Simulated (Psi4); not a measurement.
## Single-point calculation, with input and output: GaNH2F2

- system: GaNH2F2, multiplicity 3, SMILES [NH2][Ga]([F])[F]
- method: MN15/def2-SVP, UKS (Psi4 1.11)

The geometry is that of the parent species in another charge or spin state. The geometry comes from this level: PBE0-D4/def2-TZVP.

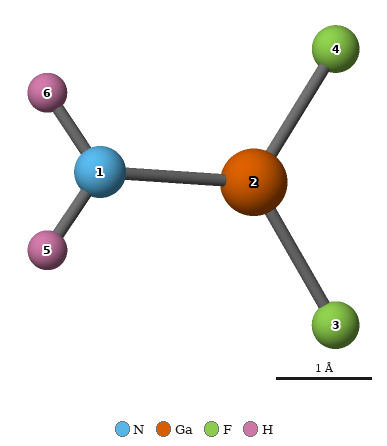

Fig. 1: The structure as given in the input (ball-and-stick view, seen at a tilt; atoms are numbered from 1 in the order of the input). Sticks mark near contacts. Bond lengths as drawn: F–Ga 1.74 Å, Ga–N 1.79 Å and H–N 1.01 Å.

The input (run.py):
```python
import psi4

psi4.set_memory('1600 MB')
psi4.set_num_threads(1)
psi4.set_output_file('output.dat', False)

m = psi4.geometry("""
0 3
N     -0.297500     0.963700    -0.172700
Ga     0.284200    -0.715300     0.042000
F      1.685000    -1.101600     0.997700
F     -0.455300    -2.067700    -0.763400
H      0.025100     1.704800     0.425700
H     -1.199500     1.152100    -0.575400
symmetry c1
""")

options = {'basis': 'def2-SVP', 'reference': 'uks', 'puream': True, 'scf_type': 'pk', 'dft_radial_points': 99, 'dft_spherical_points': 590, 'd_convergence': 0.0001, 'e_convergence': 0.0001, 'maxiter': 100}
psi4.set_options(options)

e_tot, wfn = psi4.energy("MN15", return_wfn=True)
print(f'MN15 energy: {e_tot:.10f} Eh')
```

Run on 1 thread of AMD EPYC (Zen 3), 24 GiB of memory available, shared host.

Launch command:
```bash
python run.py
```

Log:
```
Psi4 1.11 release

   => Loading Basis Set <=

    Name: DEF2-SVP
    Role: ORBITAL
    Keyword: BASIS

         ---------------------------------------------------------
                                   SCF
                              UKS Reference
                        1 Threads,   1525 MiB Core
         ---------------------------------------------------------

  ==> Geometry <==

    Molecular point group: c1
    Full point group: C1

    Geometry (in Angstrom), charge = 0, multiplicity = 3:

       Center              X                  Y                   Z               Mass
    ------------   -----------------  -----------------  -----------------  -----------------
         N           -0.603349540411     1.721299217554    -0.211555984767    14.003074004430
         GA          -0.021649540411     0.042299217554     0.003144015233    68.925573500000
         F            1.379150459589    -0.344000782446     0.958844015233    18.998403162730
         F           -0.761149540411    -1.310100782446    -0.802255984767    18.998403162730
         H           -0.280749540411     2.462399217554     0.386844015233     1.007825032230
         H           -1.505349540411     1.909699217554    -0.614255984767     1.007825032230

  Running in c1 symmetry.

  Rotational constants: A =      0.20229  B =      0.19051  C =      0.09820 [cm^-1]
  Rotational constants: A =   6064.50525  B =   5711.32641  C =   2943.94754 [MHz]
  Nuclear repulsion =  296.371046276479149

  Charge       = 0
  Multiplicity = 3
  Electrons    = 58
  Nalpha       = 30
  Nbeta        = 28

  ==> Algorithm <==

  SCF Algorithm Type is PK.
  DIIS enabled.
  MOM disabled.
  Fractional occupation disabled.
  Guess Type is SAD.
  Energy threshold   = 1.00e-04
  Density threshold  = 1.00e-04
  Integral threshold = 1.00e-12

  ==> Primary Basis <==

  Basis Set: DEF2-SVP
    Blend: DEF2-SVP
    Number of shells: 36
    Number of basis functions: 84
    Number of Cartesian functions: 90
    Spherical Harmonics?: true
    Max angular momentum: 2

  ==> DFT Potential <==

   => LibXC <=

    Version 7.1.2

   => Composite Functional: MN15 <=

   MN15 Hybrid Meta-GGA Exchange-Correlation Functional

    Deriv               =              1
    GGA                 =           TRUE
    Meta                =           TRUE

    Exchange Hybrid     =           TRUE
    MP2 Hybrid          =          FALSE

   => Exchange Functionals <=

    1.0000   XC_HYB_MGGA_X_MN15

   => Exact (HF) Exchange <=

    0.4400               HF

   => Correlation Functionals <=

    1.0000   XC_MGGA_C_MN15

   => LibXC Density Thresholds  <==

    XC_MGGA_C_MN15:  1.00E-15
    XC_HYB_MGGA_X_MN15:  1.00E-15

   => Molecular Quadrature <=

    Radial Scheme          =       TREUTLER
    Pruning Scheme         =           NONE
    Nuclear Scheme         =       TREUTLER

    Blocking Scheme        =         OCTREE
    BS radius alpha        =              1
    Pruning alpha          =              1
    Radial Points          =             99
    Spherical Points       =            590
    Total Points           =         335522
    Total Blocks           =           2444
    Max Points             =            256
    Max Functions          =             82
    Weights Tolerance      =       1.00E-15

  ==> Integral Setup <==

  Using in-core PK algorithm.
   Calculation information:
      Number of atoms:                   6
      Number of AO shells:              36
      Number of primitives:             76
      Number of atomic orbitals:        90
      Number of basis functions:        84

      Integral cutoff                 1.00e-12
      Number of threads:                 1

  Performing in-core PK
  Using 12748470 doubles for integral storage.
  We computed 194660 shell quartets total.
  Whereas there are 222111 unique shell quartets.

  ==> DiskJK: Disk-Based J/K Matrices <==

    J tasked:                  Yes
    K tasked:                  Yes
    wK tasked:                  No
    Memory [MiB]:              379
    Schwarz Cutoff:          1E-12

  Cached 50.0% of DFT collocation blocks in 0.691 [GiB].

  Minimum eigenvalue in the overlap matrix is 2.1133504565E-02.
  Reciprocal condition number of the overlap matrix is 4.5246648606E-03.
    Using symmetric orthogonalization.

  ==> Pre-Iterations <==

  SCF Guess: Superposition of Atomic Densities via on-the-fly atomic UHF (no occupation information).

   -------------------------
    Irrep   Nso     Nmo
   -------------------------
     A         84      84
   -------------------------
    Total      84      84
   -------------------------

  ==> Iterations <==

                        Total Energy        Delta E     RMS |[F,P]|

   @UKS iter SAD: -2176.37242346999255   -2.17637e+03   0.00000e+00
   @UKS iter   1: -2178.24806171694081   -1.87564e+00   3.05388e-02 ADIIS/DIIS
   @UKS iter   2: -2141.88622604605962    3.63618e+01   1.19191e-01 ADIIS
   @UKS iter   3: -2178.30761888617053   -3.64214e+01   3.70035e-02 ADIIS/DIIS
   @UKS iter   4: -2179.97309659957546   -1.66548e+00   2.14904e-03 ADIIS/DIIS
   @UKS iter   5: -2179.98298422955986   -9.88763e-03   7.22957e-04 ADIIS/DIIS
   @UKS iter   6: -2179.98433367993493   -1.34945e-03   2.53234e-04 ADIIS/DIIS
   @UKS iter   7: -2179.98459410468286   -2.60425e-04   9.58983e-05 DIIS
   @UKS iter   8: -2179.98466468478728   -7.05801e-05   3.98811e-05 DIIS
  Energy and wave function converged.

  ==> Post-Iterations <==

   Electrons on quadrature grid:
      Nalpha   =   30.0000016532 ; deviation = 1.653e-06
      Nbeta    =   28.0000019034 ; deviation = 1.903e-06
      Ntotal   =   58.0000035566 ; deviation = 3.557e-06

   @Spin Contamination Metric:   1.936494302E-03
   @S^2 Expected:                2.000000000E+00
   @S^2 Observed:                2.001936494E+00
   @S   Expected:                1.000000000E+00
   @S   Observed:                1.000000000E+00

    Orbital Energies [Eh]
    ---------------------

    Alpha Occupied:

       1A   -370.015937     2A    -44.900892     3A    -40.360220
       4A    -40.356670     5A    -40.355929     6A    -24.204083
       7A    -24.204061     8A    -14.255529     9A     -5.262444
      10A     -3.758863    11A     -3.753956    12A     -3.750257
      13A     -1.123299    14A     -1.118146    15A     -1.049395
      16A     -0.923145    17A     -0.919717    18A     -0.918610
      19A     -0.910890    20A     -0.908456    21A     -0.675416
      22A     -0.608765    23A     -0.508538    24A     -0.480669
      25A     -0.445185    26A     -0.420057    27A     -0.411304
      28A     -0.401022    29A     -0.397386    30A     -0.138329

    Alpha Virtual:

      31A     -0.011070    32A      0.041215    33A      0.076295
      34A      0.091777    35A      0.168254    36A      0.200774
      37A      0.282418    38A      0.356493    39A      0.390387
      40A      0.424041    41A      0.426305    42A      0.467878
      43A      0.524158    44A      0.567622    45A      0.667980
      46A      0.707746    47A      0.757816    48A      0.818104
      49A      0.843162    50A      0.961343    51A      1.194067
      52A      1.324865    53A      1.326751    54A      1.341400
      55A      1.345142    56A      1.380473    57A      1.474600
      58A      1.519744    59A      1.671729    60A      1.741375
      61A      1.785270    62A      1.820503    63A      1.967182
      64A      1.980272    65A      2.019420    66A      2.022029
      67A      2.029924    68A      2.080799    69A      2.128016
      70A      2.419099    71A      2.428358    72A      2.674151
      73A      2.973022    74A      3.129909    75A      3.143760
      76A      3.147277    77A      3.149124    78A      3.165357
      79A      3.188686    80A      3.190719    81A      3.227177
      82A      3.295220    83A      3.454324    84A      3.613287

    Beta Occupied:

       1A   -370.015423     2A    -44.900652     3A    -40.358070
       4A    -40.357935     5A    -40.356796     6A    -24.201817
       7A    -24.201792     8A    -14.243427     9A     -5.260985
      10A     -3.759370    11A     -3.752774    12A     -3.749346
      13A     -1.117535    14A     -1.112516    15A     -0.990506
      16A     -0.919096    17A     -0.916917    18A     -0.911296
      19A     -0.907300    20A     -0.906872    21A     -0.647987
      22A     -0.578965    23A     -0.469203    24A     -0.432649
      25A     -0.417159    26A     -0.405325    27A     -0.396679
      28A     -0.394424

    Beta Virtual:

      29A     -0.221277    30A     -0.011098    31A      0.040053
      32A      0.071239    33A      0.101865    34A      0.107305
      35A      0.190527    36A      0.228293    37A      0.322787
      38A      0.368336    39A      0.404684    40A      0.444165
      41A      0.451328    42A      0.478855    43A      0.524611
      44A      0.558609    45A      0.702080    46A      0.753844
      47A      0.772013    48A      0.845555    49A      0.855157
      50A      0.956624    51A      1.187883    52A      1.328666
      53A      1.328941    54A      1.345413    55A      1.348628
      56A      1.377122    57A      1.477110    58A      1.516106
      59A      1.646065    60A      1.729508    61A      1.791790
      62A      1.830182    63A      1.954392    64A      2.014502
      65A      2.029820    66A      2.030497    67A      2.057181
      68A      2.094113    69A      2.119630    70A      2.448089
      71A      2.454944    72A      2.673660    73A      2.920371
      74A      3.031003    75A      3.143222    76A      3.143849
      77A      3.148315    78A      3.165798    79A      3.189895
      80A      3.192183    81A      3.212032    82A      3.296645
      83A      3.457880    84A      3.616059

    Final Occupation by Irrep:
              A
    DOCC [    28 ]
    SOCC [     2 ]
    NA   [    30 ]
    NB   [    28 ]

  @UKS Final Energy: -2179.98466468478728

   => Energetics <=

    Nuclear Repulsion Energy =            296.3710462764791487
    One-Electron Energy =               -3628.6113449774361470
    Two-Electron Energy =                1211.5876471784902151
    DFT Exchange-Correlation Energy =     -59.3320131623206137
    Empirical Dispersion Energy =           0.0000000000000000
    VV10 Nonlocal Energy =                  0.0000000000000000
    Total Energy =                      -2179.9846646847872762

  UHF NO Occupations:
  HONO-2 :   28  A 1.9995570
  HONO-1 :   29  A 1.0000000
  HONO-0 :   30  A 1.0000000
  LUNO+0 :   31  A 0.0004430
  LUNO+1 :   32  A 0.0001404
  LUNO+2 :   33  A 0.0001124
  LUNO+3 :   34  A 0.0000941

Computation Completed

Properties will be evaluated at   0.000000,   0.000000,   0.000000 [a0]

Properties computed using the SCF density matrix

 Multipole Moments:

 ------------------------------------------------------------------------------------
     Multipole            Electronic (a.u.)      Nuclear  (a.u.)        Total (a.u.)
 ------------------------------------------------------------------------------------

 L = 1.  Multiply by 2.5417464519 to convert [e a0] to [Debye]
 Dipole X            :          1.2924534           -2.1139862           -0.8215328
 Dipole Y            :         -2.8513550            5.3773189            2.5259639
 Dipole Z            :         -0.0065613           -0.3808689           -0.3874301
 Magnitude           :                                                    2.6843085

 ------------------------------------------------------------------------------------

	total time  =         28 seconds =       0.47 minutes
```

Standard output:
```
MN15 energy: -2179.9846646848 Eh
```

Summary:

| quantity | value |
| --- | --- |
| outcome | converged |
| total energy | −2179.984665 hartree |
| basis functions | 84 |
| ⟨S²⟩ | 2.002 |
| dipole moment | 6.82 D |
| wall time | 29 s |
| peak memory | 1 GiB |
